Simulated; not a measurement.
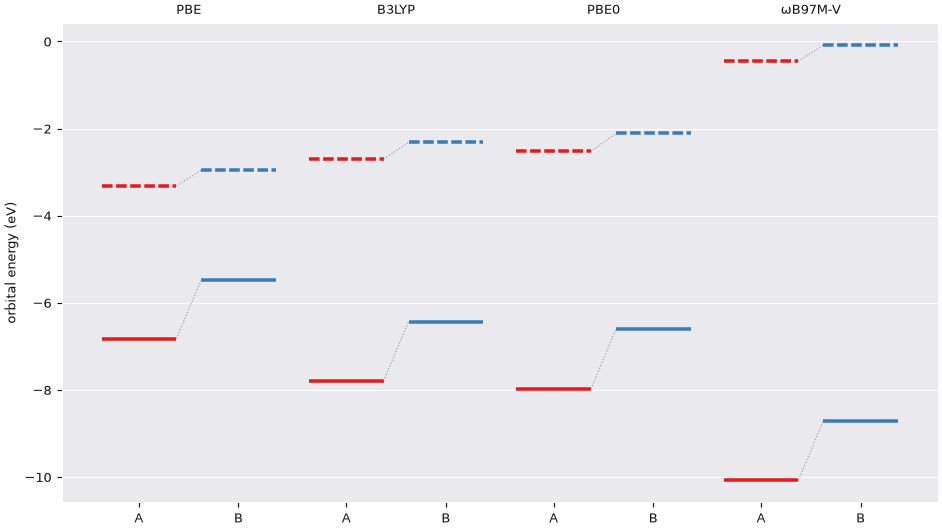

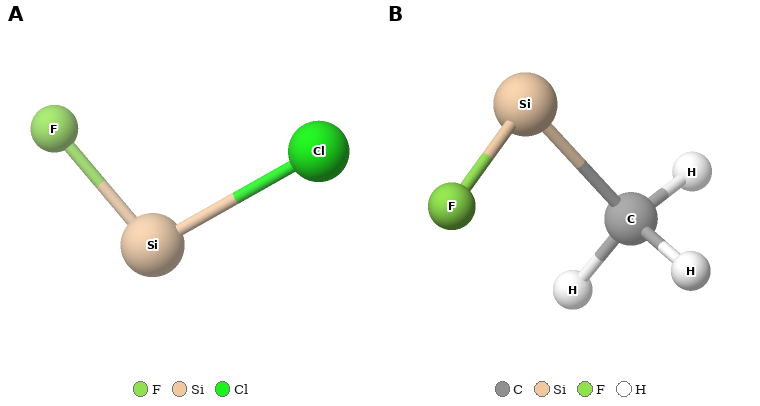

One change: A, SiClF (SMILES F[Si]Cl), becomes B, CH₃FSi (SMILES C[Si]F). Cl on Si is replaced by CH₃. HOMO (solid) and LUMO (dashed) computed in def2-TZVPP at PBE0-D4/def2-TZVP geometries, both minima by their frequencies, gas phase.

Q: What does the change do to HOMO and LUMO?

A: PBE: the HOMO rises by 1.34 eV, the LUMO rises by 0.36 eV, and the separation goes from 3.51 to 2.53 eV. B3LYP: the HOMO rises by 1.35 eV, the LUMO rises by 0.38 eV, and the separation goes from 5.09 to 4.12 eV. PBE0: the HOMO rises by 1.37 eV, the LUMO rises by 0.41 eV, and the separation goes from 5.46 to 4.49 eV. ωB97M-V: the HOMO rises by 1.36 eV, the LUMO rises by 0.37 eV, and the separation goes from 9.62 to 8.63 eV.

Q: Do the functionals agree on the effect?

A: They agree on the direction for both levels; the HOMO shift lies between 1.34 and 1.37 eV and the LUMO shift between 0.36 and 0.41 eV, while the separations themselves differ by up to 6.1 eV between functionals.
